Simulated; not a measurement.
# Charge trapping in a frame of liquid 1,4-dioxane from 340 K (182 atoms), part 2 of 4

Aim: add and remove one electron in a frame of liquid 1,4-dioxane from 340 K (182 atoms), with atoms held and relaxed, and read trapping energy and localisation.

Kohn-Sham DFT, PBE+D3(BJ), PAW (set soft_2), plane waves.

The cell: 52 C, 26 O and 104 H. The network of contacts between molecules at the start is that of the classical potential that made the cell. Sampling is at Γ alone, for a cell whose shortest periodic width is 12 Å. The liquid is relaxed first.

So far. Step 2 (Single point at the start): The r.m.s. force at the start is 0.92 eV/Å. Step 3 (Relaxation): The relaxation converged after 46 steps, 7.90 eV below its start, with a largest force component of 0.026 eV/Å.

## 4. Single point at the relaxed geometry

One more single point at the end of the walk gives the fuller output and checks the residual forces.

Input file input.yaml:

```yaml
crystal:
  lattice:
    - [12.26837, 0.0, 0.0]
    - [0.0, 12.26837, 0.0]
    - [0.0, 0.0, 12.26837]
  atoms:
    - { symbol: C, position: [0.87441, 0.2409, 0.58708] }
    - { symbol: C, position: [0.94288, 0.34189, 0.60624] }
    - { symbol: O, position: [0.99655, 0.37789, 0.50818] }
    - { symbol: C, position: [0.01228, 0.29089, 0.43132] }
    - { symbol: C, position: [0.03227, 0.18292, 0.48802] }
    - { symbol: O, position: [0.94042, 0.14997, 0.55307] }
    [... 170 atom lines left out ...]
    - { symbol: H, position: [0.32671, 0.57563, 0.60711] }
    - { symbol: H, position: [0.24987, 0.66165, 0.51931] }
    - { symbol: H, position: [0.5704, 0.60243, 0.45895] }
    - { symbol: H, position: [0.48356, 0.57271, 0.34701] }
    - { symbol: H, position: [0.53075, 0.40296, 0.44772] }
    - { symbol: H, position: [0.48129, 0.45986, 0.57164] }
kpoints:
  mp_grid: { grid: [1, 1, 1] }
hamiltonian:
  xc: pbe
  dispersion: d3bj
scf:
  occupations: { method: fermi_dirac, width: 0.05 }
output:
  forces: true
  stress: true
  populations: intrinsic
  dos:
    method: { smearing: { sigma: 0.15 } }
    de: 0.1
    projected: { site_lists: { C: [C], H: [H], O: [O] } }
  eigenvalues: true
  write_density: true
  write_potential: true
  volumetric_format: npy
  elf: true
```

Command:

```bash
$ dft run input.yaml --threads 4 --pin off --max-ram 8192MiB --backend cpu --events-out ev --progress --plain --runs-dir out
```

Numbers of over 12 decimals in the logs are rounded to 6 here.

The program printed:

```text
[...]
Crystal: 182 atoms, lattice volume = 1846.548 Å³
Basis set: ecut = 420 eV, 36137 PW (Γ), exchange–correlation on 180×180×180 points (8 copies of the dense FFT grid, shifted against one another)
Bands: 416, of which v1, the nominal top of the filled ones, is band 234 counted from 1 (233 counted from 0)
Symmetry: 1 space group operations
[...]
k-points: 1
[...]
SCF iter   1: F=—  HF=-29451.875977 eV  |F-HF|=—  |Δ(HF+E_count)|=         —  Δρ=6.96e-3  dr2=1.01e0  ethr=1.77e-3  ⟨swp⟩=6.0  Hψ=1895  notcnv=0  defer=24
[...]
SCF iter   9: F=-29451.732412 eV  HF=-29451.732412 eV  |F-HF|=2.18e-8  |Δ(HF+E_count)|=   5.75e-8  Δρ=1.68e-6  dr2=6.00e-8  ethr=2.14e-11  ⟨swp⟩=19.0  Hψ=3574  notcnv=0
SCF 1 converged in 9 iterations: F = -29451.732412 eV  dr2 = 6.00e-8
[...]
WARN: The input density's exchange-correlation potential varies sharply where the density is thin. Do not read a vacuum level from v_tot or v_xc, or from such a field of the output density. On a cell that repeats whose density bears no net charge and no dipole along the vacuum's axis use v_es (v_loc + v_h of the components); [...]
SCF converged after 9 iterations
Free energy (F): -29451.732412 eV
[...]
Internal energy: -29451.732412 eV  (E = F + TS)
E sigma→0 (E₀):  -29451.732412 eV
Fermi energy:    1.709069 eV
[...]
--- Forces (eV/Å), atoms counted from 1 ---
  atom   1  C      0.00464951    -0.00636216     0.00043805
  atom   2  C      0.00347174     0.00128516    -0.00334845
  atom   3  O     -0.00303766    -0.00134028     0.00080094
  atom   4  C      0.00182440     0.00390832    -0.00101262
  atom   5  C     -0.00398617    -0.00696302     0.00822648
  atom   6  O      0.00497931     0.00819834    -0.00568738
  atom   7  H     -0.00160743     0.00122329    -0.00183516
  atom   8  H     -0.00034686     0.00090863     0.00079030
  atom   9  H     -0.00032125    -0.00003820     0.00030584
  atom  10  H     -0.00043681     0.00029460     0.00020914
  atom  11  H     -0.00118953    -0.00165478     0.00171012
  atom  12  H      0.00119292     0.00006220     0.00096589
  atom  13  H      0.00049199     0.00125025     0.00025384
  atom  14  H     -0.00289401    -0.00031129    -0.00279126
[...]
atom 181  H     -0.00109786     0.00079151    -0.00015765
  atom 182  H      0.00009921    -0.00010665    -0.00077434
  max |Σ_I F_I| component: 2.07e-4 eV/Å
--- Stress (GPa, compression-positive) ---
       -0.517550       0.002399       0.045258
        0.002399      -0.396391      -0.027206
        0.045258      -0.027206      -0.438350
  P = ⅓ Tr σ = -0.4508 GPa (-4.508 kbar)
--- Band table (eV) ---
[...]
--- intrinsic populations: 182 sites ---
  site symbol       q [e]
     0      C      4.1459
     1      C      4.1437
     2      O      6.4146
[...]
181      H      0.8521
  spilling = -0.000000 (of n_electrons = 468.000000)
```

The job ended after 33 s (4 threads of Arm Neoverse V1, shared host; peak memory 2.5 GiB).

The program notes that the exchange-correlation potential is rough where the density is thin.

The run gave:

- free energy: -29451.7324 eV
- free energy per atom: -161.8227 eV/atom
- SCF cycles: 9
- pressure: -0.4508 GPa
- r.m.s. force component: 0.00379 eV/Å
- longest force: 0.02817 eV/Å
- Fermi energy: 1.709 eV
- gap (highest filled to lowest empty level): 4.387 eV

Intrinsic-atomic-orbital charges by element:

```
element  coordination  atoms  mean charge (e)  spread   least    most
      C           all     52           -0.139   0.004  -0.146  -0.129
      H           all    104            0.172  0.0188   0.137   0.200
      O           all     26           -0.409  0.0082  -0.419  -0.395
```

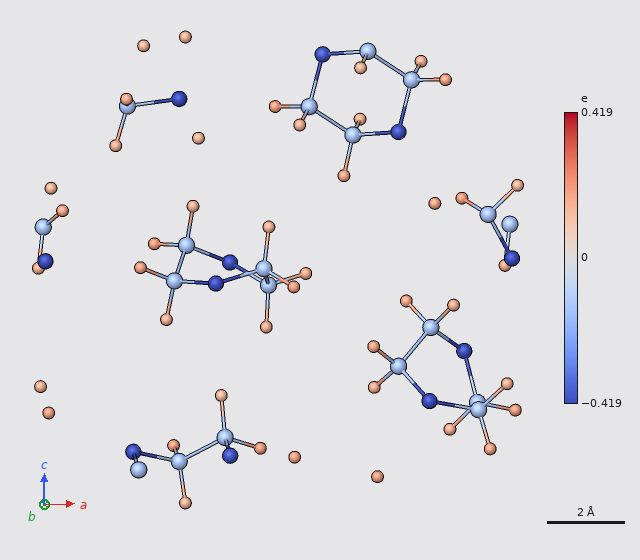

Atoms coloured by intrinsic-atomic-orbital charge. Drawn is a slice 4 Å thick, seen along the normal of the ac plane. Bonds to atoms that aren't drawn are left out.

States in the cell by windows of 1 eV, zero at the Fermi level; the larger projections on atomic orbitals stand beside the total:

```
from (eV)  to (eV)  total   C p   O p   H s
      -10       -9   47.4  25.7  11.0   8.0
       -9       -8   38.1  20.3  11.3   4.9
       -8       -7   29.4  15.7   5.4   7.6
       -7       -6   68.6  37.3  12.2  17.2
       -6       -5   49.8  18.6  18.2  10.1
       -5       -4    8.9   2.0   4.8   1.5
       -4       -3   26.1   6.5  14.9   3.2
       -3       -2   45.1   5.6  30.8   7.6
       -2       -1    0.2   0.0   0.1   0.0
       -1        2    0.0   0.0   0.0   0.0
        2        3   12.3   1.8   0.3   4.6
        3        4   36.0   9.4   1.7   9.2
        4        5   38.4   9.3   1.7   9.2
```

Between -24 and -10 eV lie 154 more states.

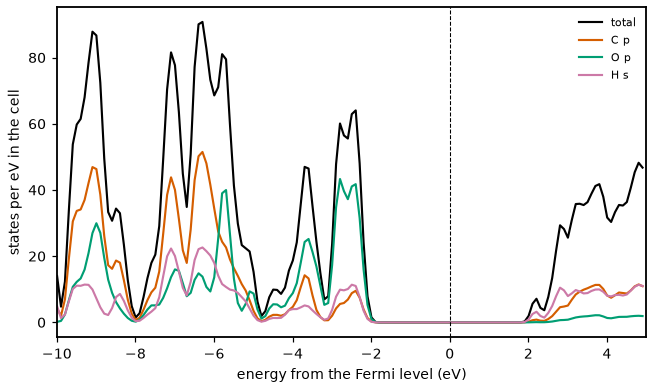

Total and projected density of states, with the broadening of the input.

The levels nearest the highest filled one (over half full), pooled over k-points and spins:

```
level less the highest filled one (eV)  occupation
                                -0.196           2
                                -0.162           2
                                -0.142           2
                                -0.115           2
                               -0.0968           2
                                     0           2
                                  4.39           0
                                  4.77           0
                                  4.93           0
                                  5.00           0
                                  5.04           0
                                  5.08           0
```

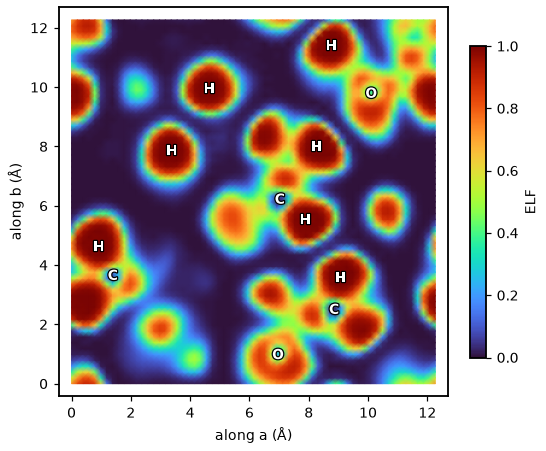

ELF in the ab plane at fractional z = 0.211, with atoms of H and O and C within 0.2 Å of it. It is the smooth field of the valence electrons, not physical close to the nuclei. The map starts off the cell's origin, so that atoms lie inside it.

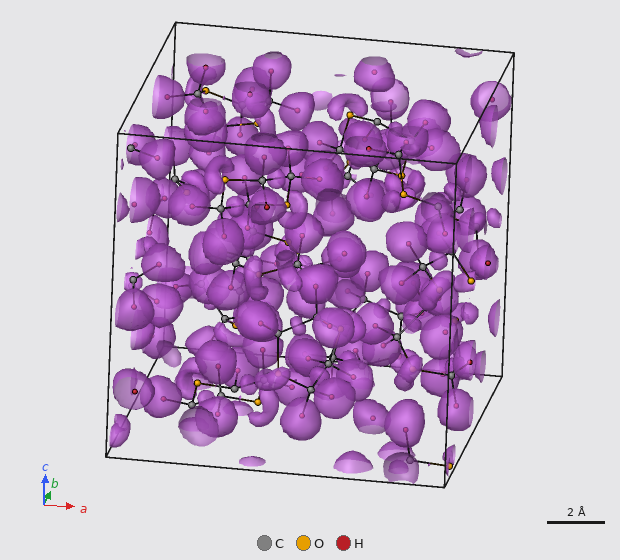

Surface of ELF = 0.85. Bonds to atoms that aren't drawn are left out.

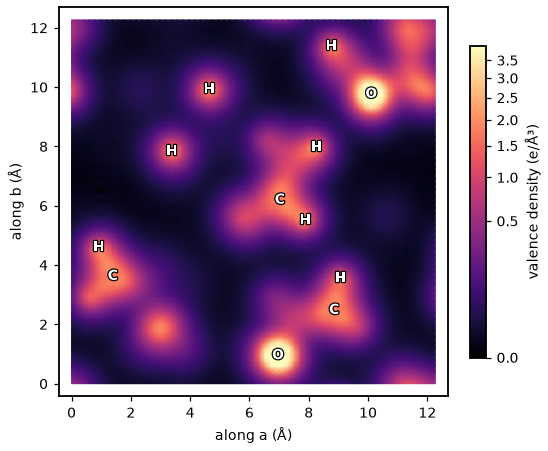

Valence density in the ab plane at fractional z = 0.211, with atoms of H and O and C within 0.2 Å of it. It is the smooth field of the valence electrons, not physical close to the nuclei. The map starts off the cell's origin, so that atoms lie inside it. The colour scale is stretched toward low values.

Filled and empty levels are parted by 4.39 eV (at Γ alone); a semilocal functional tends to put such gaps too low. In a disordered cell it changes from sample to sample and from frame to frame. Mean intrinsic-atomic-orbital charges: C -0.14, H +0.17, O -0.41 e. The largest share in the top eV of filled states is O p (70 % of the projected weight), and in the lowest eV of empty states H s (50 % of the projected weight).

## 5. An extra electron, atoms held

The electron count changes by one with the atoms held: a vertical process, on a uniform background, with spin and a narrow Fermi–Dirac smearing. Its energy against the neutral cell hangs on the program's zero of potential.

Input file input.yaml:

```yaml
crystal:
  lattice:
    - [12.26837, 0.0, 0.0]
    - [0.0, 12.26837, 0.0]
    - [0.0, 0.0, 12.26837]
  atoms:
    [... the 182 atom lines of step 4 ...]
total_charge: -1
kpoints:
  mp_grid: { grid: [1, 1, 1] }
hamiltonian:
  xc: pbe
  dispersion: d3bj
scf:
  occupations: { method: fermi_dirac, width: 0.01 }
  lower_state_search: "off"
output:
  forces: true
  stress: true
  populations: true
  dos:
    method: { smearing: { sigma: 0.08 } }
    de: 0.1
    projected: { site_lists: { C: [C], H: [H], O: [O] } }
  eigenvalues: true
  write_density: true
  write_potential: true
  volumetric_format: npy
magnetization:
  spin_polarized: true
  initial_magnetization: 1
```

The program printed:

```text
[...]
Crystal: 182 atoms, lattice volume = 1846.548 Å³
Basis set: ecut = 420 eV, 36137 PW (Γ), exchange–correlation on 180×180×180 points (8 copies of the dense FFT grid, shifted against one another)
Bands: 417, of which v1, the nominal top of the filled ones, is band 235 counted from 1 (234 counted from 0)
Symmetry: 1 space group operations
[...]
k-points: 1
[...]
Starting moments: Σ|m| = 1 μB on 182 of 182 sites
[...]
SCF iter   1: F=—  HF=-29529.635914 eV  |F-HF|=—  |Δ(HF+E_count)|=         —  Δρ=5.97e-2 (↑5.95e-2 ↓5.97e-2)  dr2=2.41e2  dr2_m=3.79e-3  M=1.000 μB ∫|m|=1.008 μB  β_m=1.00  ethr=3.10e-3  ⟨swp⟩=6.0  Hψ=3792  notcnv=0  defer=2
[...]
spin=Collinear: Resta preconditioning applied to the charge; magnetization (m = ρ↑ − ρ↓) channel mixes plain (no charge-response kernel on spin).
SCF iter   2: F=—  HF=-29478.191910 eV  |F-HF|=—  |Δ(HF+E_count)|=         —  Δρ=3.78e-2 (↑3.78e-2 ↓3.78e-2)  dr2=8.65e1  dr2_m=1.84e-4  M=0.826 μB ∫|m|=0.862 μB  β_m=0.30  ethr=3.10e-3  ⟨swp⟩=3.0  Hψ=1412  notcnv=0  defer=346
[...]
SCF iter   8: F=—  HF=-29447.834865 eV  |F-HF|=—  |Δ(HF+E_count)|=   1.06e-2  Δρ=1.71e-4 (↑1.66e-4 ↓1.71e-4)  dr2=1.23e-3  dr2_m=1.84e-4  M=0.498 μB ∫|m|=0.528 μB  β_m=0.30  ethr=1.92e-6  ⟨swp⟩=2.5  Hψ=838  notcnv=0  defer=352
[...]
spin-set hold released at iteration 8 (site moments contracting): the magnetisation degrees of freedom join the quasi-Newton model from the next iteration; the mixer history was flushed
SCF iter   9: F=—  HF=-29447.835876 eV  |F-HF|=—  |Δ(HF+E_count)|=   1.01e-3  Δρ=1.23e-4 (↑1.19e-4 ↓1.23e-4)  dr2=6.72e-4  dr2_m=9.72e-5  M=0.497 μB ∫|m|=0.523 μB  β_m=0.65  ethr=2.62e-7  ⟨swp⟩=2.0  Hψ=496  notcnv=0  defer=352
[...]
SCF iter  17: F=-29447.840763 eV  HF=-29447.840763 eV  |F-HF|=5.33e-9  |Δ(HF+E_count)|=   1.14e-7  Δρ=6.97e-7 (↑6.97e-7 ↓6.87e-7)  dr2=3.53e-8  dr2_m=2.50e-10  M=0.424 μB ∫|m|=0.437 μB  ethr=2.13e-11  ⟨swp⟩=20.5  Hψ=7673  notcnv=0
SCF 1 converged in 17 iterations: F = -29447.840763 eV  dr2 = 3.53e-8
[...]
SCF converged after 17 iterations
Magnetization: 0.4236 μB (234.7118 up, 234.2882 down)
Absolute magnetization: 0.4376 μB (∫|ρ↑−ρ↓|, with the PAW one-centre terms)
[...]
Per-site moments (μB) at R_I (Å): [(0.000471385, 0.453368), (0.0020196, 0.453436), (-0.000132079, 0.592856), (0.000587622, 0.453650), (0.000669293, [...]
Free energy (F): -29447.840763 eV
[...]
Internal energy: -29447.828753 eV  (E = F + TS)
E sigma→0 (E₀):  -29447.834758 eV
Entropy (-TS):   -0.012010 eV (-0.066 meV/atom)
Fermi energy:    3.892262 eV
[...]
--- Forces (eV/Å), atoms counted from 1 ---
  atom   1  C      0.02335281     0.02334496    -0.04430570
  atom   2  C     -0.01855748    -0.03914127    -0.03248550
  atom   3  O     -0.01133358    -0.03039516    -0.06174297
  atom   4  C     -0.02986666     0.03399360     0.07134063
  atom   5  C     -0.04360502     0.00942736     0.02338500
  atom   6  O      0.00509757    -0.00252201    -0.03325115
  atom   7  H      0.00171037    -0.01718299     0.00252893
  atom   8  H      0.00044241     0.00761932     0.04640134
  atom   9  H      0.00250395     0.03114281     0.03160299
  atom  10  H     -0.00987794     0.01934205     0.01077653
  atom  11  H      0.03957864    -0.00689156    -0.02985676
  atom  12  H      0.00927960    -0.01478838    -0.01601820
  atom  13  H     -0.01236079    -0.01204966    -0.04358722
  atom  14  H      0.00258523     0.01220682     0.01299430
[...]
atom 181  H      0.01734940    -0.00228869     0.00293645
  atom 182  H      0.00711435    -0.00166382    -0.01030692
  max |Σ_I F_I| component: 1.69e-4 eV/Å
--- Stress (GPa, compression-positive) ---
       -0.503631      -0.001876       0.050117
       -0.001876      -0.424588      -0.023194
        0.050116      -0.023194      -0.426137
  P = ⅓ Tr σ = -0.4515 GPa (-4.515 kbar)
--- Band table (eV) ---
[...]
--- Löwdin populations: 182 sites ---
  site symbol       q [e]    m [muB]
     0      C      4.0837     0.0025
     1      C      4.0862     0.0080
     2      O      6.3653    -0.0003
[...]
181      H      0.8387     0.0007
  spilling = 0.013922 (of n_electrons = 469.000000)
```

Run time: 82 s. Hardware: 4 threads; peak memory 4.2 GiB; 5.4 min of CPU time.

An extra electron, atoms held: the energy stands 3.89 eV above that of the reference, with a moment of 0.42 μB. An odd electron should give 1 μB; this run ended with the carrier shared between both spins.

The levels nearest the highest filled one (over half full), pooled over k-points and spins:

```
level less the highest filled one (eV)  occupation
                                 -4.48           1
                                 -4.40           1
                                 -4.39           1
                                     0       0.712
                                0.0181       0.288
                                 0.353           0
                                 0.390           0
                                 0.510           0
```

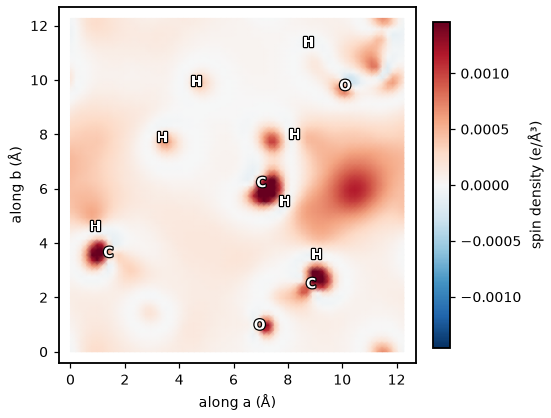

Spin density in the ab plane at fractional z = 0.211, with atoms of H and O and C within 0.2 Å of it. The map starts off the cell's origin, so that atoms lie inside it.

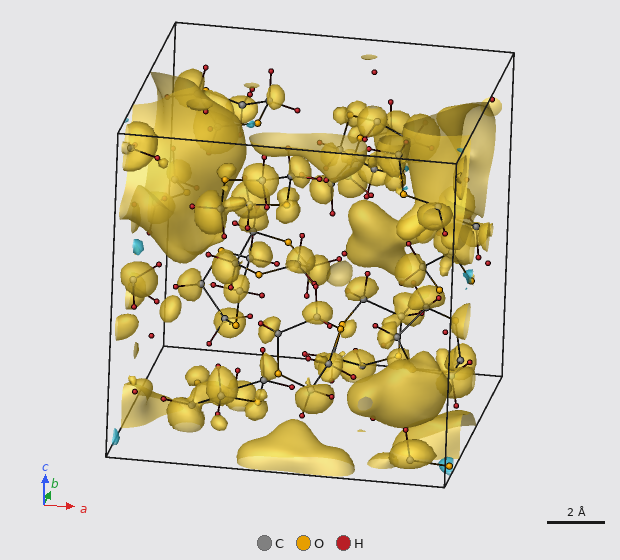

Surfaces of spin density = ±5.4e-4 e/Å³, which hold about 50 % of the integral of its size. The two colours are the two signs. Bonds to atoms that aren't drawn are left out.

(Continued in part 3 of 4.)

[Logs are printed without paths, hosts, clocks, repeated set-up lines and the standing remarks that a program may print on its own settings, such as how far it seeks lower states.]

[Hosts, paths, dates, database ids (printed as entryN), source tags and the programs' standing remarks are cut or masked in the printed files.]
